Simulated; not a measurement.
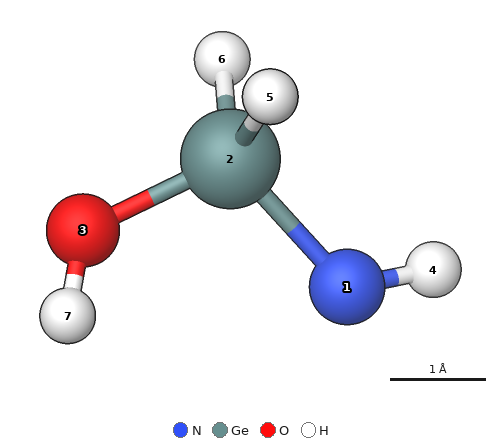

**Figure 1.** The structure (ball-and-stick view, seen at a tilt; atoms are numbered from 1 in the order of the input). Sticks mark near contacts. Bond lengths as drawn: Ge–H 1.53 to 1.54 Å, Ge–N 1.85 Å, Ge–O 1.73 Å, H–N 1.02 Å and H–O 0.96 Å.

# GeNH4O: frequency calculation

The run: frequency calculation of GeNH4O, multiplicity 2, SMILES [NH][GeH2][OH]. Method and program: HF/3-21G, UHF.

The geometry was optimised with HF/3-21G. Figures and captions count atoms from 1; the log counts them from 0 in places.

## Input
```yaml
crystal:
  periodic: [false, false, false]
  atoms:
    - symbol: N
      position_ang: [-1.182587, -0.513304, -0.750759]
    - symbol: Ge
      position_ang: [0.116558, 0.384049, 0.220008]
    - symbol: O
      position_ang: [1.447558, -0.703815, 0.395560]
    - symbol: H
      position_ang: [-2.165634, -0.251897, -0.714237]
    - symbol: H
      position_ang: [0.484535, 1.633811, -0.601356]
    - symbol: H
      position_ang: [-0.325181, 0.775014, 1.636211]
    - symbol: H
      position_ang: [1.685951, -1.391858, -0.230927]
basis:
  gaussian: {orbitals: 3-21G.json}
magnetization: {spin_polarized: true, initial_magnetization: 1}
hamiltonian: {xc: hf}
phonons: {temperatures: {t_min: 298.15, t_max: 298.15, t_step: 1}}
```

Hardware: 1 thread of Arm Neoverse V2, 24 GiB of memory available, shared host.

Command:
```bash
dft run input.yaml --threads 1 --pin off --max-ram 3480MiB --events-out events.jsonl --progress --plain --runs-dir runs
```

## The program's output
```
Functional definition: HF
  name "HF"
  exchange = exact_x
  correlation = 0
547 factors; integrals over basis functions are off by at most 3.2e-4 eV
mean field evaluation 1: about -59759.9642 eV, gradient 2.5e1 eV
mean field evaluation 2: about -59760.0462 eV, gradient 2.5e1 eV
mean field evaluation 4: about -59763.2620 eV, gradient 2.1e0 eV
mean field evaluation 8: about -59763.3352 eV, gradient 1.8e-1 eV
mean field evaluation 16: about -59762.8497 eV, gradient 2.4e0 eV
mean field evaluation 32: about -59762.9824 eV, gradient 9.1e-1 eV
mean field -59763.33652846 eV, -2196.2621083765 hartree, gradient 1.8e-5 eV, S^2 0.757829; 2 other end points of the search recorded, 0 dependent functions left out
the calculation of the forces begins
reference -59763.33652846 eV, -2196.2621083765 hartree; 26, 25 occupied and 23, 24 virtual orbitals, 547 factors
these checks for a lower state are left out or cut short: stability, starts, cluster_reference, orbital_swaps, neighbouring_geometries, increment
547 factors; integrals over basis functions are off by at most 3.1e-4 eV
mean field evaluation 64: about -59763.3364 eV, gradient 7.9e-5 eV
mean field -59763.33635329 eV, -2196.2621019392 hartree, gradient 1.8e-6 eV, S^2 0.757838; 0 other end points of the search recorded, 0 dependent functions left out
[... from here on the field's lines of each further geometry are left out, up to the last ...]
the calculation of the forces begins
reference -59763.33645646 eV, -2196.2621057305 hartree; 26, 25 occupied and 23, 24 virtual orbitals, 547 factors
these checks for a lower state are left out or cut short: stability, starts, cluster_reference, orbital_swaps, neighbouring_geometries, increment
547 factors; integrals over basis functions are off by at most 3.2e-4 eV
mean field -59763.33645732 eV, -2196.2621057622 hartree, gradient 3.4e-6 eV, S^2 0.757829; 0 other end points of the search recorded, 0 dependent functions left out
the calculation of the forces begins
reference -59763.33645732 eV, -2196.2621057622 hartree; 26, 25 occupied and 23, 24 virtual orbitals, 547 factors
Total energy: -59763.33652846 eV, -2196.2621083765 hartree
Atom 0 at    -1.182587    -0.513304    -0.750759 Å, force    -0.000445    -0.000972    -0.001090 eV/Å
Atom 1 at     0.116558     0.384049     0.220008 Å, force    -0.000687     0.000709     0.000932 eV/Å
Atom 2 at     1.447558    -0.703815     0.395560 Å, force     0.000057    -0.000475    -0.000157 eV/Å
Atom 3 at    -2.165634    -0.251897    -0.714237 Å, force     0.000806     0.000537     0.000709 eV/Å
Atom 4 at     0.484535     1.633811    -0.601356 Å, force    -0.000170     0.000467    -0.000168 eV/Å
Atom 5 at    -0.325181     0.775014     1.636211 Å, force    -0.000149     0.000319    -0.000098 eV/Å
Atom 6 at     1.685951    -1.391858    -0.230927 Å, force     0.000588    -0.000585    -0.000129 eV/Å
Dipole moment:    -0.296840     0.180374    -0.095560 e Å
Vibrations: 132.45 207.82 321.02 537.59 681.43 733.82 763.22 802.10 895.26 931.42 987.06 2151.13 2191.73 3546.14 3972.12 cm⁻¹, zero-point energy 1.168819 eV
```

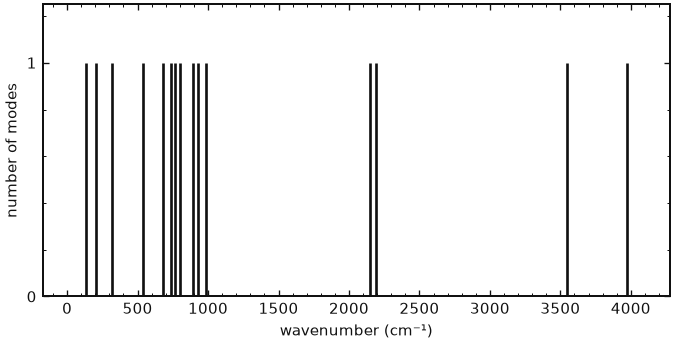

**Figure 2.** Harmonic vibrational wavenumbers from the force constants; neighbouring modes closer than 17 cm⁻¹ are counted in one stick. 15 modes from 132 to 3972 cm⁻¹, none imaginary.

## Key numbers

| quantity | value |
| --- | --- |
| outcome | converged |
| total energy | −2196.262108 hartree |
| basis functions | 49 |
| largest force | 0.002 eV/Å |
| ⟨S²⟩ | 0.758 |
| zero-point energy | 0.042953 hartree |
| dipole moment | 1.73 D |
| wavenumbers, lowest and highest | 132 and 3972 cm⁻¹ |
| wall time | 17 s |
| peak memory | 0.12 GiB |
